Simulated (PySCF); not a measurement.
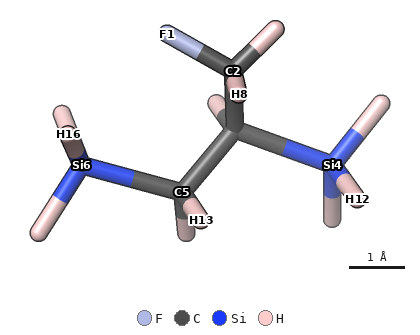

Fig. 1: The structure as given in the input (stick view, seen at a tilt; atoms are numbered from 1 in the order of the input).

# Run report: C₃H₁₁FSi₂, NMR shielding calculation

C₃H₁₁FSi₂, computed with GIAO PBE0/pcSseg-1 NMR shielding, non-relativistic, gas phase (PySCF 2.14.0).

The geometry comes from this level: GFN2-xTB. Figures and captions count atoms from 1; the log counts them from 0 in places.

### What the program printed
```
coarse grid: 14416 points
cycle   1  E = -799.1207285264  dE =  2.327e-01  |g| = 4.973e-01  |ddm| = 3.470e+00
cycle   2  E = -799.0904489740  dE =  3.028e-02  |g| = 6.677e-01  |ddm| = 8.709e-01
cycle   3  E = -799.1680773423  dE = -7.763e-02  |g| = 4.470e-02  |ddm| = 5.174e-01
cycle   4  E = -799.1683100927  dE = -2.328e-04  |g| = 2.106e-02  |ddm| = 3.767e-02
cycle   5  E = -799.1683967533  dE = -8.666e-05  |g| = 6.972e-03  |ddm| = 2.318e-02
cycle   6  E = -799.1684083559  dE = -1.160e-05  |g| = 6.170e-04  |ddm| = 7.271e-03
cycle   7  E = -799.1684084476  dE = -9.170e-08  |g| = 1.885e-04  |ddm| = 9.124e-04
final grid: 128176 points
cycle   8  E = -799.2100625083  dE = -3.311e-05  |g| = 6.911e-03  |ddm| = 2.397e-02
cycle   9  E = -799.2100532861  dE =  9.222e-06  |g| = 9.498e-03  |ddm| = 1.387e-02
cycle  10  E = -799.2100740193  dE = -2.073e-05  |g| = 7.538e-04  |ddm| = 7.837e-03
cycle  11  E = -799.2100741039  dE = -8.455e-08  |g| = 2.386e-04  |ddm| = 7.506e-04
cycle  12  E = -799.2100741130  dE = -9.100e-09  |g| = 5.110e-05  |ddm| = 2.142e-04
cycle  13  E = -799.2100741135  dE = -4.868e-10  |g| = 1.887e-05  |ddm| = 6.135e-05
```

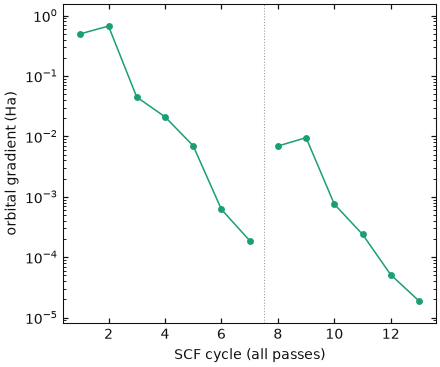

Fig. 2: Convergence of the self-consistent field: orbital gradient against the SCF cycle. The dotted line marks the change from a coarse to the final integration grid. The first 7 cycles use a coarse grid, the final grid takes over at cycle 8, and the field converges after 13 cycles in all.

```
converged SCF energy = -799.2100741135

GIAO shielding tensors (ppm)
atom      isotropic    diamagn.    paramagn.     s11        s22        s33       span
  0 F      398.169     475.010     -76.841    350.786    390.334    453.388    102.602
  1 C       96.527     243.149    -146.622     54.655     87.860    147.065     92.410
  2 C      160.239     251.918     -91.679    152.158    160.215    168.344     16.186
  3 Si     415.552     880.457    -464.904    381.803    393.791    471.062     89.259
  4 C      174.473     252.401     -77.927    155.756    175.500    192.165     36.409
  5 Si     415.596     879.395    -463.799    389.643    398.611    458.534     68.891
  6 H       26.715      29.742      -3.027     20.713     28.711     30.721     10.007
  7 H       27.239      30.730      -3.491     22.741     28.162     30.813      8.073
  8 H       30.131      33.186      -3.055     26.845     28.700     34.847      8.002
  9 H       27.926      29.422      -1.497     24.528     26.139     33.110      8.582
 10 H       27.820      29.227      -1.407     24.059     25.654     33.747      9.688
 11 H       28.173      29.487      -1.314     24.907     26.647     32.965      8.058
 12 H       31.138      32.426      -1.288     26.485     30.290     36.639     10.154
 13 H       30.681      32.410      -1.729     24.732     30.104     37.206     12.474
 14 H       27.787      28.669      -0.882     24.037     25.563     33.763      9.726
 15 H       27.715      29.123      -1.408     24.194     26.555     32.397      8.203
 16 H       27.884      29.340      -1.456     24.687     26.481     32.485      7.798
```

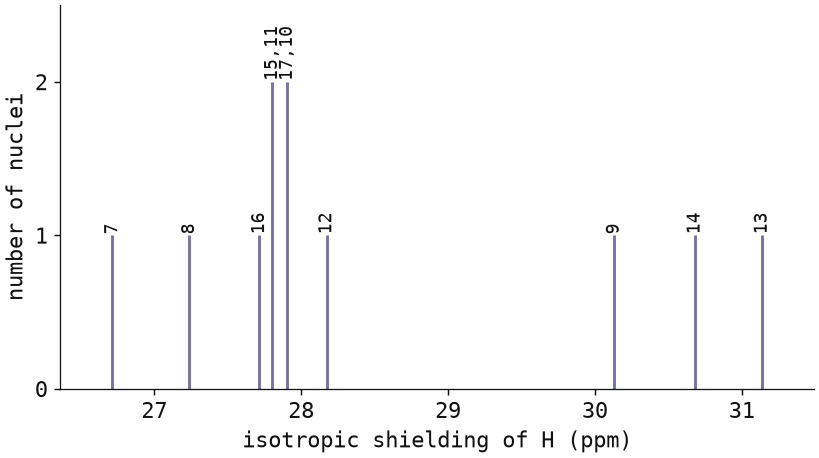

Fig. 3: Isotropic shieldings of the hydrogen nuclei in this fixed geometry, labelled by atom number; shielding grows to the right, so chemical shift grows to the left. The least shielded is H7 (26.7 ppm), the most shielded H13 (31.1 ppm).

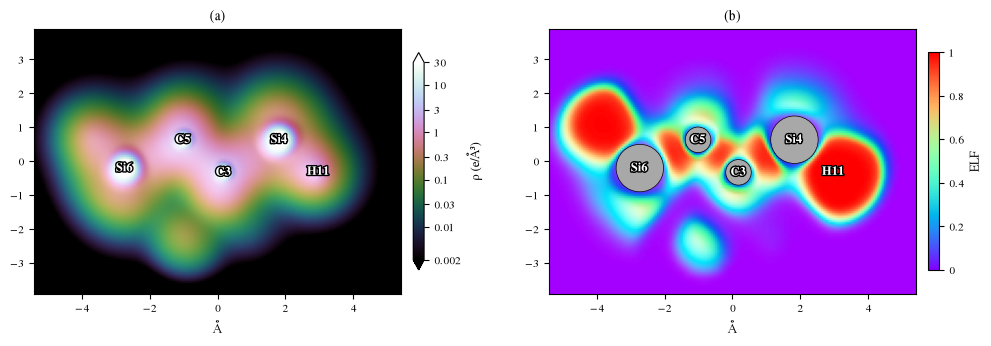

Fig. 4: (a) total electron density; (b) electron localisation function on the plane of atoms C3, Si4 and H11. Grey discs, where drawn, cover atomic cores. The section cuts through C, Si and H sites. C–C (1.53 Å): ρ at the midpoint is about 1.6 e/Å³; the ELF peaks at about 0.95 between the atoms, which marks a shared electron pair. Si–H (1.46 Å): ρ at the midpoint is about 0.81 e/Å³; the ELF climbs to about 1 towards the hydrogen, as it does in any bond to H.

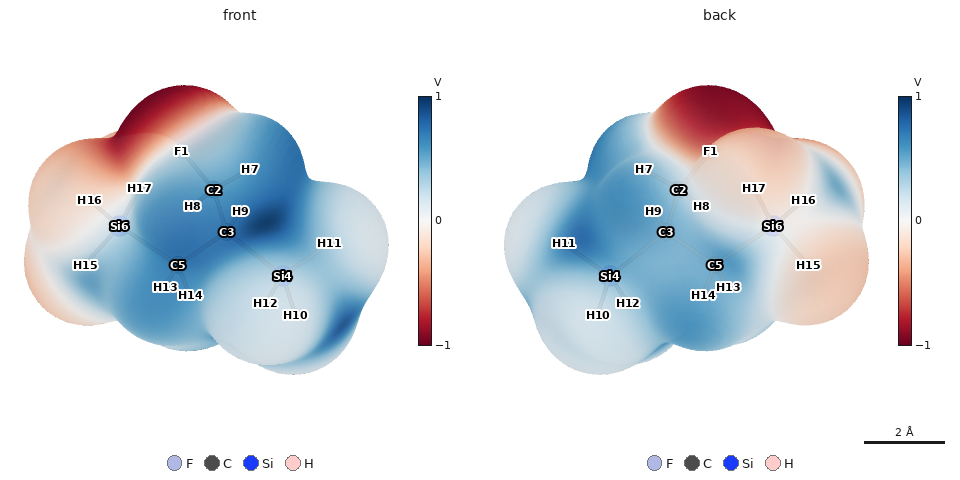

Fig. 5: The electrostatic potential painted on the density surface at 0.001 e/bohr³, seen at a tilt and from behind; red is negative and blue positive. A positive charge is drawn to the negative regions and a negative charge to the positive ones.

The run was set up as follows.

### The input
```
{"job": {"kind": "nmr", "xc": "PBE0", "basis": "pcSseg-1"}, "charge": 0, "multiplicity": 1}
F      0.589633    -2.073945    -0.418387
C     -0.466189    -1.479432     0.243520
C     -0.532364     0.003723    -0.058292
Si    -2.201772     0.726071     0.523444
C      0.639939     0.759107     0.573247
Si     2.375822     0.182717     0.020719
H     -1.364935    -2.007184    -0.092430
H     -0.305446    -1.667241     1.309782
H     -0.458199     0.108645    -1.146495
H     -2.240341     2.141751     0.161013
H     -3.301247     0.005148    -0.120156
H     -2.302672     0.577398     1.976427
H      0.564076     0.691308     1.661369
H      0.534465     1.818188     0.327706
H      3.304258     1.267428     0.363961
H      2.782512    -1.021164     0.740173
H      2.375464    -0.020487    -1.426050
```

The first line tells a small driver script what to run in PySCF; the rest is the geometry in Å.

Command:
```bash
OMP_NUM_THREADS=1 python <driver script> task.json out
```

### Key numbers

| quantity | value |
| --- | --- |
| outcome | converged |
| total energy | −799.210074 hartree |
| HOMO | −8.07 eV |
| LUMO | 0.49 eV |
| dipole moment | 1.83 D |
| isotropic shielding, F | 398.2 ppm |
| isotropic shielding, C | 96.5 to 174.5 ppm |
| isotropic shielding, Si | 415.6 ppm |
| isotropic shielding, H | 26.7 to 31.1 ppm |
| hardware | 1 CPU thread, shared host |
| wall time | 22 s |
| peak memory | 0.79 GiB |

Hardware: one thread of Intel Xeon 6975P-C. The machine was shared with other jobs.
